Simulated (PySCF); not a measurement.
**Run report: BS, geometry relaxation**

- system: BS, multiplicity 2
- method: PBE0-D3(BJ)/def2-SVP geometry optimisation, gas phase (PySCF 2.14.0)

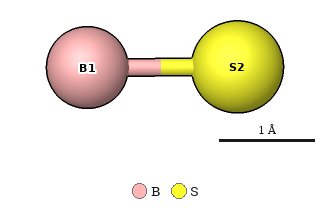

Fig. 1: The input geometry (ball-and-stick view, seen on its broad side; atoms are numbered from 1 in the order of the input).

Input file
```
{"job": {"xc": "PBE0", "basis": "def2-SVP", "d3": "d3bj", "grid": 1, "kind": "geom"}, "charge": 0, "multiplicity": 2}
B      0.800150    -0.006230    -0.005150
S     -0.794630     0.008770    -0.023150
```

The first line tells a small driver script what to run in PySCF; the rest is the geometry in Å.

Run on 1 CPU thread, shared host.

The program's output
```
step   0  E = -422.65178108  max force = 0.017601
step   1  E = -422.65209161  max force = 0.001132
step   2  E = -422.65209289  max force = 0.000052
optimisation converged
```

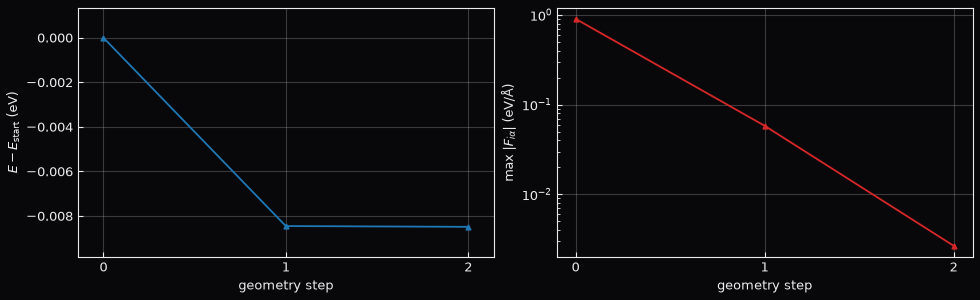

Fig. 2: Progress of the relaxation, step by step (steps are counted from 0). After 2 geometry steps the energy has fallen by 0.008 eV. The largest force component goes from 0.91 to 0.0027 eV/Å. The largest moves after the best rigid fit, 0.010 Å, are those of B1 and S2. Largest moves by element: S 0.010 Å, B 0.010 Å. Distances before and after: B1–S2 1.595 → 1.614 Å. (Atoms are counted from 1 in the order of the input.)

Results in brief

```json
{"quantity": "outcome", "value": "converged"}
{"quantity": "total energy", "value": "−422.652093 hartree"}
{"quantity": "⟨S²⟩", "value": "0.770"}
{"quantity": "dipole moment", "value": "0.84 D"}
{"quantity": "point group", "value": "C*v"}
{"quantity": "wall time", "value": "2.2 s"}
{"quantity": "peak memory", "value": "0.24 GiB"}
```
